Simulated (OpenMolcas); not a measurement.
# SO3 (sulfur trioxide): KT2/ANO-RCC-VTZP (DKH2)

What is the vertical singlet–triplet gap of SO3 (sulfur trioxide) at KT2/ANO-RCC-VTZP (DKH2)? 

The results are computed with OpenMolcas 26.06.

## Step 1: The structure to begin with

SO3 has 4 atoms, charge 0, and is taken as a singlet. SMILES: `O=S(=O)=O`. Geometry: relaxed at PBE0-D4/def2-TZVP.

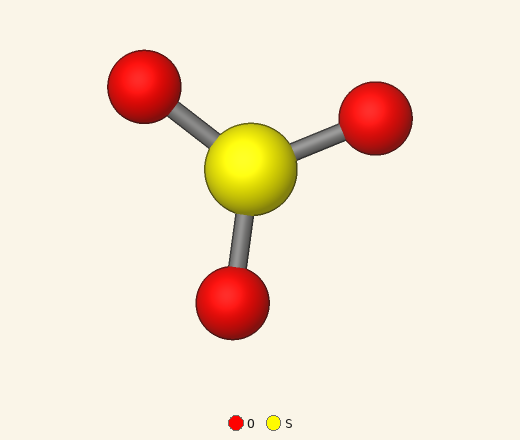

Viewed from a chosen angle; oxygen red, sulfur yellow.

## Step 2: The energy at KT2/ANO-RCC-VTZP (DKH2)

job.inp

```
* O3S Kohn-Sham DFT
>>> EXPORT MOLCAS_PRINT=2
&GATEWAY
COORD
4
angstrom
O       -1.121570      -0.684610       0.536720
S        0.000010      -0.000030      -0.000040
O        1.308940      -0.327680       0.440460
O       -0.187380       1.012320      -0.977150
BASIS = ANO-RCC-VTZP
GROUP = NoSym
&SEWARD
GRIDINPUT
Grid=UltraFine
End of Grid
&SCF
KSDFT = KT2
PRORBITALS = 1 1
```

The run is started by

```bash
$ export MOLCAS_MEM=1860
$ pymolcas job.inp > job.log
```

Output (excerpt; [...] marks lines left out):

```text
--- Start Module: gateway ---
[...]
--- Stop Module: gateway /rc=_RC_ALL_IS_WELL_ ---
--- Start Module: seward ---
[...]
      Basis functions          124
--- Stop Module: seward /rc=_RC_ALL_IS_WELL_ ---
[...]
--- Start Module: scf ---
[...]
       Convergence after  13 Iterations
[...]
::    Total KS-DFT energy                            -631.5561717905
[...]
      Total spin, S                                     0.0000000000
[...]
      Total electronic charge=   40.000000
      Total            charge=   -0.000000
[...]
      Dipole Moment (debye):
      Origin of the operator (angstrom)=    0.0000   -0.0000   -0.0000
                   X=  8.2199E-05               Y= -1.2638E-04               Z= -1.6146E-04           Total=  2.2090E-04
      Quadrupole Moment (debye*angstrom):
[...]
--- Stop Module: scf /rc=_RC_ALL_IS_WELL_ ---
[...]
```

It took 50 s on 1 thread of Arm Neoverse V2, shared host; peak memory 0.86 GiB.

## Step 3: The triplet, same level

job.inp

```
* O3S Kohn-Sham DFT
>>> EXPORT MOLCAS_PRINT=2

&GATEWAY
  Coord
  4
  angstrom
  O       -1.121570      -0.684610       0.536720
  S        0.000010      -0.000030      -0.000040
  O        1.308940      -0.327680       0.440460
  O       -0.187380       1.012320      -0.977150
  Basis
  ANO-RCC-VTZP
  Group
  NoSym

&SEWARD
  GridInput
  Grid=UltraFine
  End of Grid

&SCF
  UHF
  Spin
  3
  KSDFT
  KT2
  PrOrbitals
  1 1
```

The run is started by

```bash
$ export MOLCAS_MEM=1860
$ pymolcas job.inp > job.log
```

Output (excerpt; [...] marks lines left out):

```text
--- Start Module: gateway ---
[...]
--- Stop Module: gateway /rc=_RC_ALL_IS_WELL_ ---
--- Start Module: seward ---
[...]
      Basis functions          124
--- Stop Module: seward /rc=_RC_ALL_IS_WELL_ ---
[...]
--- Start Module: scf ---
[...]
       Convergence after  23 Iterations
[...]
::    Total KS-DFT energy                            -631.3958770984
[...]
      Total spin, S                                     1.0038450643
[...]
      Total electronic charge=   40.000000
      Total            charge=   -0.000000
[...]
      Dipole Moment (debye):
      Origin of the operator (angstrom)=    0.0000   -0.0000   -0.0000
                   X= -7.3793E-05               Y=  7.2705E-04               Z=  7.7166E-04           Total=  1.0628E-03
      Quadrupole Moment (debye*angstrom):
[...]
--- Stop Module: scf /rc=_RC_ALL_IS_WELL_ ---
[...]
```

It took 1.7 min on 1 thread of Arm Neoverse V2, shared host; peak memory 0.86 GiB.

## Step 4: What came out

Level: KT2/ANO-RCC-VTZP (DKH2).

| quantity | value |
| --- | --- |
| singlet: total energy | -631.55617 Eh |
| singlet: dipole moment | 0.00 D |
| singlet: HOMO energy | -8.43 eV |
| singlet: LUMO energy | -3.64 eV |
| singlet: HOMO–LUMO gap | 4.79 eV |
| triplet: total energy | -631.39588 Eh |
| triplet: dipole moment | 0.00 D |
| triplet: HOMO energy (highest over α and β) | -4.20 eV |
| triplet: ⟨S²⟩ | 2.012 |
| vertical energy of the triplet above the singlet | 4.362 eV |

**Reading.** At this shape the triplet lies 4.36 eV (101 kcal/mol) above the singlet. Mulliken charges (singlet) run from -0.16 on O1 to +0.47 on S2.
